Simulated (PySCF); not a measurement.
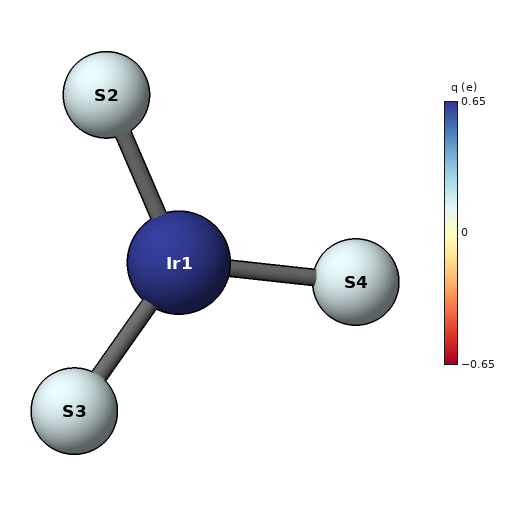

Atoms are coloured by their atomic polar tensor charges. The species has charge +1 and is a spin singlet. The computed structure is the end point of a PBE0/def2-SVP with core potentials optimisation. Other spin states may lie lower. Level of theory: RKS-based PBE0, Ir def2-SVP with ECP60, S def2-SVP; scalar-relativistic core potentials; density fitting (PySCF 2.14.0).

Give the atomic polar tensor charges atom by atom.

| atom | value (e) |
| --- | --- |
| Ir1 | 0.63 |
| S2 | 0.12 |
| S3 | 0.12 |
| S4 | 0.12 |

Run time: the PySCF run behind this (4 atoms in its input) took 21 s (wall time) on 2 threads of Arm Neoverse V1. The host was shared with other jobs.
